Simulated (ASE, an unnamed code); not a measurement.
# Convergence of a linear-scaling basis for wurtzite SiC, size series (72 atoms), part 2 of 2

Wanted: errors and times of a linear-scaling basis for wurtzite SiC, size series (72 atoms). A setting counts as converged where the r.m.s. difference of forces stays under 1 % of the r.m.s. force.

unnamed code; Kohn-Sham DFT, PBE, PAW (set soft_2), plane waves.

The cell: 36 Si and 36 C. Only the Γ point is sampled, in a cell whose shortest periodic width is 8 Å.

So far. Step 2 (Plane-wave single point): Mean Löwdin charges: C -1.02, Si +1.10 e (they miss 1.1 % of the electrons, so they add up to more than the cell's charge).

## Step 3: Local order (continued)

A closer look about C40, which bears the longest force: 17 atoms, nearest first, numbered in the order of the input, with positions taken from that point.

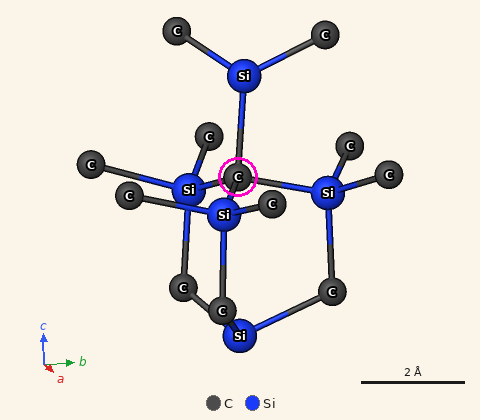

The atoms of the table, within 3.3 Å (arrows a, b, c point along x, y, z); some may hide others; the central atom is ringed.

```tsv
atom	x	y	z	distance (Å)	bonds	Löwdin charge (e)	Fx	Fy	Fz (eV/Å)
C40	0.00	0.00	0.00	0.00	4	-1.07	10.00	4.41	5.31
Si7	-1.32	-0.67	-0.48	1.56	4	1.16	-8.52	-6.64	-3.05
Si39	0.15	1.77	-0.40	1.82	4	1.13	0.14	0.26	-2.08
Si31	1.76	-0.70	-0.35	1.93	4	1.13	-3.64	-4.26	-2.63
Si33	0.03	0.16	2.02	2.02	3	1.00	1.61	-2.76	0.26
C6	-1.29	-0.82	-2.41	2.86	4	-1.01	-2.40	-1.22	0.27
C48	-1.32	2.57	0.19	2.90	4	-1.01	-1.61	2.78	-0.93
C16	-2.90	0.12	0.22	2.91	4	-1.01	-0.58	-3.32	-0.49
C8	-1.36	-2.62	0.15	2.95	4	-0.97	0.06	0.46	-0.74
C30	1.74	-0.76	-2.26	2.96	4	-0.94	-1.73	-2.14	-1.82
C38	0.10	1.84	-2.39	3.01	4	-1.04	2.08	-3.90	0.92
Si37	0.08	-0.03	-3.15	3.15	4	1.07	3.04	1.97	3.47
C2	-1.45	-0.83	2.68	3.16	4	-1.05	5.35	-2.53	1.31
C72	1.75	2.63	0.23	3.16	4	-1.07	-2.26	-1.02	-0.74
C32	1.83	-2.61	0.17	3.19	4	-1.00	-1.50	0.03	-3.19
C64	3.26	-0.08	0.13	3.27	4	-1.06	1.38	3.68	1.41
C34	0.12	1.78	2.75	3.28	4	-1.00	0.49	1.88	-0.34
```

The column of bonds counts only the pairs C-Si within 2.28 Å; other neighbours, such as metal atoms beside each other in a compound, aren't counted, and periodic images can show an atom twice.

## Step 4: Support functions medium

The cell is solved in localised support functions. The level medium gives here a grid of 48×48×48 points and a radius of 3.44 Å.

This step: Kohn-Sham DFT, PBE, PAW (set soft_2), localised support functions (medium) (unnamed code).

File input.yaml:

```yaml
crystal:
  lattice:
    - [9.228, 0.0, 0.0]
    - [-4.614, 7.99168, 0.0]
    - [0.0, 0.0, 10.096]
  atoms:
    [... the 72 atom lines of step 2 ...]
kpoints:
  mp_grid: { grid: [1, 1, 1] }
hamiltonian:
  xc: pbe
scf:
  occupations: { method: fixed }
  eigensolver: { kind: { support_functions: { accuracy: medium } } }
  max_iter: 150
output:
  forces: true
  eigenvalues: true
```

The run is started by

```bash
> dft run input.yaml --threads 32 --pin off --max-ram 92160MiB --backend cuda --events-out ev --progress --plain --runs-dir out --max-vram 78GiB
```

Numbers of over 12 decimals in the logs are rounded to 6 here.

Log:

```text
Warning: scf.eigensolver.kind.support_functions: disabling space-group detection — the functions' gradient is summed over unrotated k-points, so no spatial operation reduces the k-mesh or symmetrises the density; time reversal is kept, so that k and −k are solved as one point where they differ and the mesh holds both, and exact exchange and, on two spinor components, a DFT+U term hold to it where the run has them: [...]
settings of this run that can trade accuracy for cost: scf.eigensolver.kind.support_functions [...]
[...]
GPU FFT provider: cuFFT
GPU libraries: cuBLAS 13.8.1, cuFFT 12.4.0, cuSOLVER 12.3.2
[...]
Crystal: 72 atoms, lattice volume = 744.552 Å³
Basis set: ecut = 420 eV, 14493 PW (Γ), exchange–correlation on 128×128×144 points (8 copies of the dense FFT grid, shifted against one another)
Bands: 173, of which v1, the nominal top of the filled ones, is band 144 counted from 1 (143 counted from 0)
Symmetry: 1 space group operations
k-points: 1
[...]
GPU buffer pool allocated for 294912 grid points (all kernels)
Eigensolver: Support functions (medium, 48×48×48 points, laid for a spacing of at most 0.228497 Å, radius 3.441206 Å, 2 species' potentials softened for the grid, 2 wholly corrected for its errors in the mean over positions, 2 with the egg-box correction, energy correction by exact trace)
[...]
SCF iter   1: F=—  HF=-31943.973782 eV  |F-HF|=—  |Δ(HF+E_count)|=         —  Δρ=1.49e-1  dr2=2.06e2  ethr=1.00e-1
[...]
SCF iter   8: F=—  HF=-31908.685510 eV  |F-HF|=—  |Δ(HF+E_count)|=   1.93e-3  Δρ=3.13e-5  dr2=7.72e-6  ethr=2.64e-8  κ⁻¹=4.4e-7(r=6)
SCF iter   9: F=-31908.686511 eV  HF=-31908.686511 eV  |F-HF|=4.11e-7  |Δ(HF+E_count)|=   1.00e-3  Δρ=1.21e-5  dr2=9.36e-7  ethr=2.68e-9
SCF 1 converged in 9 iterations: F = -31908.692047 eV  dr2 = 9.36e-7
[...]
SCF converged after 9 iterations
Stability not checked: this state was not tested for a lower state beside it, because the mixer in use, unlike msr1, does not test its closes by its own steps (another_mixer; see scf.mixing.algorithm and scf.lower_state_search)
Free energy (F): -31908.692047 eV
[...]
Internal energy: -31908.692047 eV  (E = F + TS)
E sigma→0 (E₀):  -31908.692047 eV
Fermi energy:    10.145505 eV
[...]
Σ components = -31908.692047   (vs F -31908.692047, Δ=0.00e0)
--- Forces (eV/Å), atoms counted from 1 ---
[... 72 lines of forces left out ...]
  max |Σ_I F_I| component: 2.59e-3 eV/Å
--- Band table (eV) ---
[... left out ...]
```

The job ended after 2.9 s (1 × NVIDIA GB200 with 32 threads of Arm Neoverse V2, shared host; peak memory 1.1 GiB).

That memory is the host's; the program planned up to 2.3 GiB on the GPU.

The program notes that the band table was not solved further than the SCF left it and it switched symmetry off.

Keys that differ from the reference: support_functions.accuracy = "medium" and scf.max_iter = 150.

Forces differ from the reference by 0.46 meV/Å r.m.s., 0.018 % of their size, well within a tolerance of 1 %; the energy by -1.9 meV/atom. The two runs also began from different starting densities, which bears on cycles and time.

## Step 5: What each setting buys

Differences are against the plane-wave reference (Kohn-Sham DFT, PBE, PAW (set soft_2), plane waves), whose r.m.s. force component is 2.61 eV/Å. Energies are set beside the reference only for runs with its functional, potentials and electron count. Times are for 1 × NVIDIA GB200 with 32 threads of Arm Neoverse V2, shared host. The reference's time includes the DOS and the stress, which some other runs skip.

```tsv
run	Δ force, r.m.s. (meV/Å)	share of r.m.s. force (%)	Δ energy (meV/atom)	Δ gap (eV)	cycles	time	host memory (GiB)	planned on the GPU (GiB)
reference	-	-	-	-	8	1 s	1.1	3.3
support functions medium	0.46	0.0176	-1.87	0	9	2.9 s	1.1	2.3
```

## Step 6: What came out

```yaml
free_energy_per_atom: -443.1744 eV/atom
density: 3.219 g/cm³
pressure: 11.33 GPa
r_m_s_force_component: 2.613 eV/Å
spacing_of_highest_filled_and_lowest_empty_level: 1.337 eV
wall_time_of_the_2_dft_runs: 3.9 s
```

In words: Against plane waves at 420 eV, the forces differ by 0.46 meV/Å (0.018 %) with support functions medium. At 72 atoms the run with support functions medium takes roughly 2.9 times the time of plane waves (whose run also made extra analyses, so the like-for-like ratio is larger), in 9 SCF cycles against 8. Differences between support functions and plane waves include what basis error the plane-wave run still has.

Between filled and empty levels lie 1.34 eV at Γ alone; the mesh holds the band edges only if they fold onto it, so the gap at this level can be narrower or closed, while semilocal functionals tend to narrow gaps against experiment. Counting bonds as in the table, 97 % of C atoms have 4 and 97 % of Si atoms have 4 bonded neighbours.

What to keep in mind: The geometry was built by rule, was displaced at random and isn't relaxed at this level: its force components are 2.6 eV/Å r.m.s. The stress is far from hydrostatic: its diagonal is 11.5, 15.7, 6.8 GPa, compression counted positive. The pressure of 11 GPa belongs to a cell and atoms that aren't relaxed at this level.

[Logs are printed without paths, hosts, clocks, repeated set-up lines and the standing remarks that a program may print on its own settings, such as how far it seeks lower states.]

[Hosts, paths, dates, database ids (printed as entryN), source tags and the programs' standing remarks are cut or masked in the printed files.]
